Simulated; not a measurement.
## GeS2 monolayer (2H): energy less the reference against strain, fitted and tested on a withheld row

System: GeS2 monolayer (2H), 1 Ge and 2 S in the cell. From the study “GeS2 monolayer (2H): modes against biaxial strain in the plane of the sheet”.

Method: DFT PBE, scalar-relativistic, plane waves, PAW; PAW set soft_1. Settings shared by all rows: cutoff 420 eV, 15×15×1 k-mesh. The starting cell was built on a prototype and not taken from a measurement. Only the zone centre was solved, so an instability at another wavevector cannot show here.

Energies are extrapolated to zero smearing, and E0 is that at rest; imaginary frequencies occur in the series; the cell is clamped and the atoms are relaxed; all runs use 15×15×1 k points and Methfessel-Paxton smearing of 0.2 eV.

Results; the value marked ? is withheld:

| strain (%) | energy less the reference (meV/atom) |
| --- | --- |
| -3 | 24.13 |
| -2 | 10.62 |
| -1 | ? |
| 0 | 0.00 |
| 1 | 2.36 |
| 2 | 9.53 |
| 3 | 21.38 |
| 4 | 37.39 |
| 5 | 56.78 |

Choose a law, fit it, and give the withheld energy less the reference (strain = -1 %).

**Law.** Counted from rest, the energy starts with the square of the strain, and a cubic term holds the first anharmonic part. In symbols, E = c2 x² + c3 x³, x in %, with energy less the reference in meV/atom.

**Fit.** Least squares on 7 rows gives c2 = 2.5309 and c3 = -0.051308.

| strain (%) | computed | fit | computed − fit |
| --- | --- | --- | --- |
| -3 | 24.13 | 24.163 | -0.033 |
| -2 | 10.62 | 10.534 | 0.086 |
| 1 | 2.36 | 2.480 | -0.120 |
| 2 | 9.53 | 9.713 | -0.183 |
| 3 | 21.38 | 21.393 | -0.013 |
| 4 | 37.39 | 37.211 | 0.179 |
| 5 | 56.78 | 56.859 | -0.079 |

The cubic term is negative, so stretching costs less than compression of the same size.

**Prediction.** At strain = -1 % the law predicts 2.582 meV/atom. The computed value is 2.66 meV/atom, 0.078 above the prediction. The row lies between fitted rows, so this is an interpolation. The miss is smaller than the rms residual of the fit, 0.116.

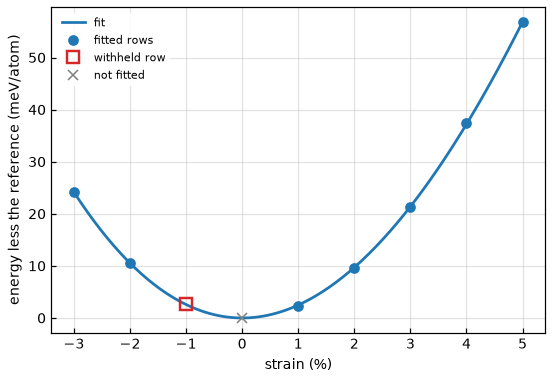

The rows, the fitted law and the withheld row.

Wall times in the study that this comes from, which may hold more runs than are used here (PBE, GeS2, 3 atoms, k-mesh 15×15×1, cutoff 420 eV), all on 4 threads of Arm Neoverse V1, shared host:

| run | runs | wall time |
| --- | --- | --- |
| cell relaxation | 2 | 23 to 31 s each |
| DFPT phonons | 9 | 41 to 59 s each |
| relaxation of atoms | 8 | 13 to 16 s each |

[Hosts, paths, dates, database ids (printed as entryN), source tags and the programs' standing remarks are cut or masked in the printed files.]
